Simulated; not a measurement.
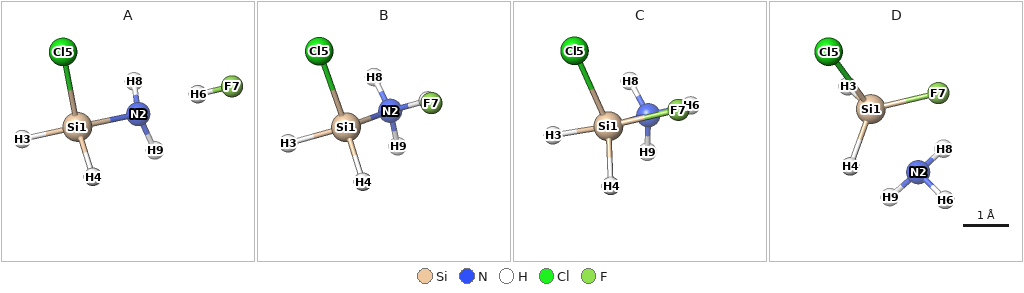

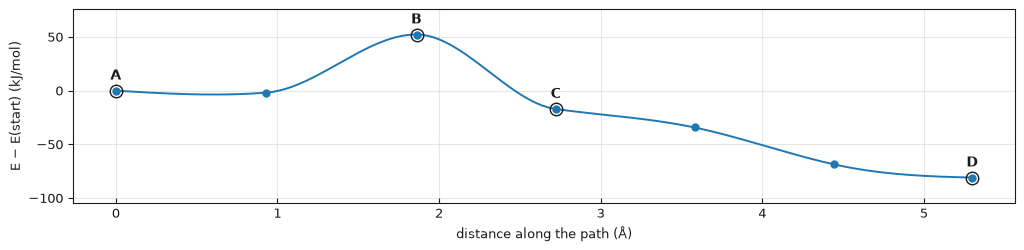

A nudged-elastic-band calculation for SiNH₅ClF. Images are numbered from 0 (start) to 6 (end). Frames A to D are images 0, 2, 3, 6. A ball-and-stick model, seen from a free direction.

Computed with RKS PBE0-D4/def2-SVP.

Input
```yaml
crystal:
  periodic: [false, false, false]
  atoms:
    - {symbol: Si, position_ang: [-0.773472, -0.662079, -0.482231]}
    - {symbol: N, position_ang: [0.804074, -0.055586, -0.073147]}
    - {symbol: H, position_ang: [-0.768906, -1.658211, -1.579500]}
    - {symbol: H, position_ang: [-1.348538, -1.232720, 0.753134]}
    - {symbol: Cl, position_ang: [-1.882835, 0.921713, -1.133464]}
    - {symbol: H, position_ang: [0.645473, 1.198075, 1.107463]}
    - {symbol: F, position_ang: [0.590791, 1.836286, 1.808577]}
    - {symbol: H, position_ang: [1.334487, 0.355846, -0.831322]}
    - {symbol: H, position_ang: [1.398926, -0.703222, 0.430388]}
basis:
  gaussian: {orbitals: def2-SVP}
hamiltonian: {xc: pbe0, dispersion: d4}
neb:
  images: 5
  climbing: true
  max_iterations: 40
  initial_path: idpp
  final_atoms:
    - {symbol: Si, position_ang: [-0.984979, 0.083706, -0.180197]}
    - {symbol: N, position_ang: [1.281125, -0.175199, 0.223830]}
    - {symbol: H, position_ang: [-0.552470, -0.426907, -1.494429]}
    - {symbol: H, position_ang: [-1.039565, -0.819175, 0.984637]}
    - {symbol: Cl, position_ang: [-3.035988, 0.335268, -0.543281]}
    - {symbol: H, position_ang: [1.503369, 0.143025, 1.160525]}
    - {symbol: F, position_ang: [-0.580253, 1.603721, 0.139832]}
    - {symbol: H, position_ang: [1.814880, 0.391137, -0.426083]}
    - {symbol: H, position_ang: [1.593880, -1.135477, 0.135067]}
```

Command:
```bash
dft run in.yaml --threads 4 --pin off --events-out ev --progress --plain --max-ram 9574MiB
```

Describe the mechanism and the energy profile.

Answer. Forward barrier 52.3 kJ/mol, backward barrier 133.2 kJ/mol, with image 2 at the top; the reaction energy is −80.9 kJ/mol. Breaking: H6–F7 (0.95 → 1.18 at the top → 2.74 Å), Si1–N2 (1.74 → 1.86 at the top → 2.32 Å). Forming: N2–H6 (1.73 → 1.24 at the top → 1.01 Å), Si1–F7 (3.65 → 2.07 at the top → 1.61 Å). The band converged in 18 iterations. The largest component of the band force went from 4.7 to 0.036 eV/Å. The climbing image converged on the top of the path. The largest force component is 0.27 eV/Å at the start and 0.78 eV/Å at the end; unless such forces sit on atoms held in place, that end is no minimum, and the barrier measured from it can be far off.

The run took 2 min on 4 threads of Arm Neoverse V1 (shared host).
